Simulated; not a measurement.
# CH$_{4}$ClNOSi: what the fields show

The calculation's input:

```
crystal:
  periodic: [false, false, false]
  atoms:
    - { symbol: O, position_ang: [2.0583, 0.6942, -1.0471] }
    - { symbol: C, position_ang: [1.0276, 0.0462, -0.4686] }
    - { symbol: "N", position_ang: [-0.1002, 0.6645, -0.2853] }
    - { symbol: Si, position_ang: [-1.2185, -0.2903, 0.4965] }
    - { symbol: Cl, position_ang: [-0.7809, -0.6851, 2.4257] }
    - { symbol: H, position_ang: [1.6672, 1.6507, -1.2222] }
    - { symbol: H, position_ang: [1.3603, -0.9839, -0.2278] }
    - { symbol: H, position_ang: [-0.70663, 1.49837, -0.42138] }
    - { symbol: H, position_ang: [-1.3808, -1.5845, -0.1621] }
basis:
  gaussian: { orbitals: def2-mTZVP }
hamiltonian:
  xc: pbe
relax:
  f_tol: 0.02
  max_steps: 50
output:
  orbitals: {}
```

Launched as:

```sh
dft run input.yaml --threads 2 --pin off --max-ram 3072MiB --backend cpu --events-out ev --progress --plain --runs-dir out
```

The fields are those of the relaxed geometry.

Theory: RKS PBE/def2-mTZVP.

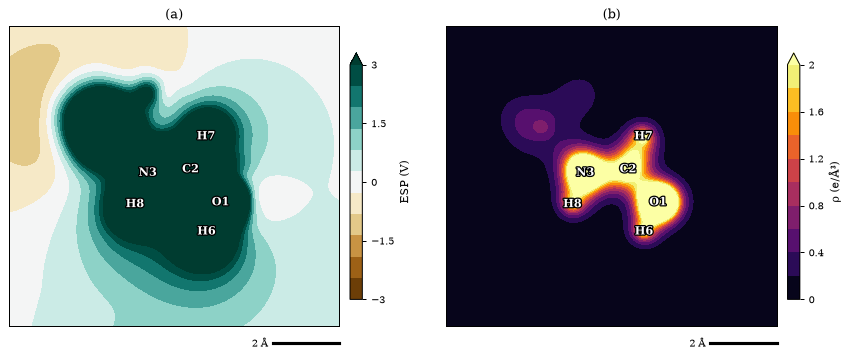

Figure 1. (a) electrostatic potential; (b) total electron density on the plane of atoms C2, O1 and H6.

> Read the bonding off the picture.

- The plane passes through O, C, N and H nuclei.
- C–N (1.29 Å): the density is about 2.6 e/Å³ at the midpoint.
- C–O (1.34 Å): ρ is about 2.4 e/Å³ halfway.
- O–H (0.98 Å): ρ is about 3.6 e/Å³ halfway.
- N–H (1.03 Å): the density is about 2.8 e/Å³ at the midpoint.
- C–H (1.09 Å): the density is about 2.1 e/Å³ at the midpoint.
- In this plane, outside the dense part of the molecule, the potential is most negative (−1.2 V) near Cl5, which lies off the plane.

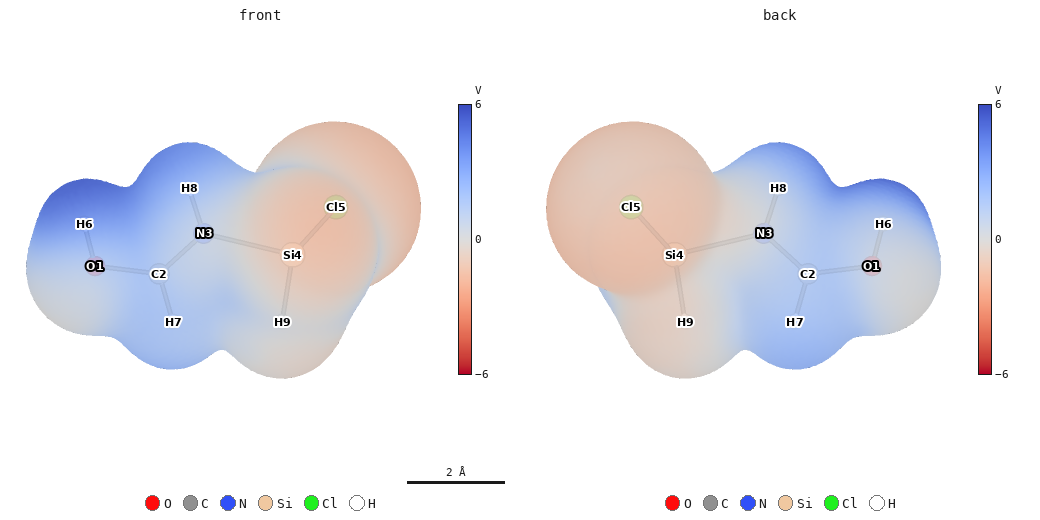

Figure 2. The molecular electrostatic potential painted on the density surface at 0.004 e/bohr³, seen from the front and from behind; red is negative and blue positive.

> Describe the electrostatic potential map.

The most negative region (about −1.5 V) lies over Cl5, the most positive (about +5.0 V) over H6.

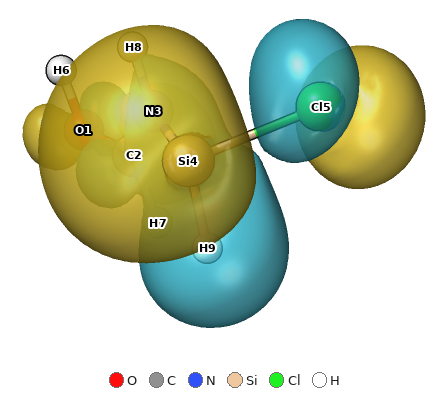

Figure 3. The HOMO at ±0.06 Å⁻³ᐟ² (yellow and cyan are the two phases), seen at an oblique angle.

> Describe this orbital and give its energy.

By Hirshfeld shares it lies mainly on Si4 (about 60 %), Cl5 (about 20 %) and H9 (about 10 %). Its energy is −4.65 eV.

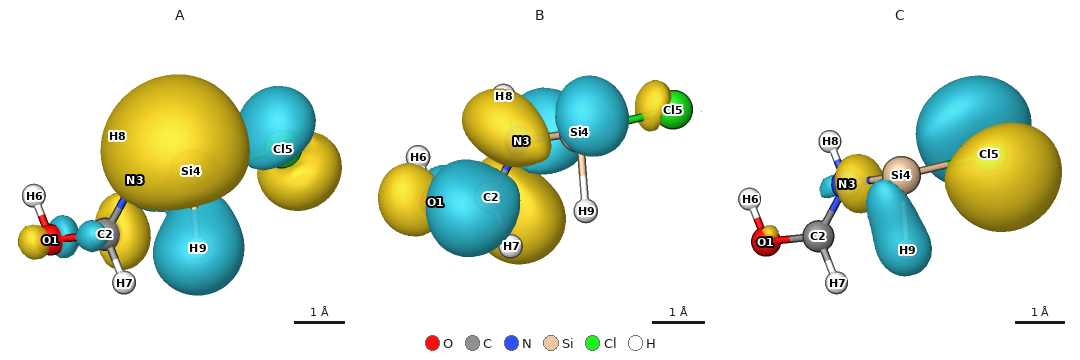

Figure 4. Three frontier orbitals at ±0.1 Å⁻³ᐟ² (yellow and cyan are the two phases), in no order.

> Order the three orbitals by energy and name them.

C is the HOMO−1 (−6.65 eV). It lies mainly on Cl5 (about 85 %); largely a lone pair of Cl5. A is the HOMO (−4.65 eV). It lies mainly on Si4 (about 60 %), Cl5 (about 20 %) and H9 (about 10 %). B is the LUMO (−2.65 eV). Its weight (Hirshfeld) is mainly on C2 (about 40 %), N3 (about 25 %), O1 (about 15 %) and Si4 (about 10 %).

> What is the HOMO–LUMO gap?

2.00 eV between the orbital energies.

The PBE/def2-mTZVP relaxation behind this (9 atoms in its input) took 22 s of wall time on 2 threads of Intel Xeon 6975P-C (Granite Rapids), with a peak memory of 0.24 GiB. The host was shared, and the program was a development build.
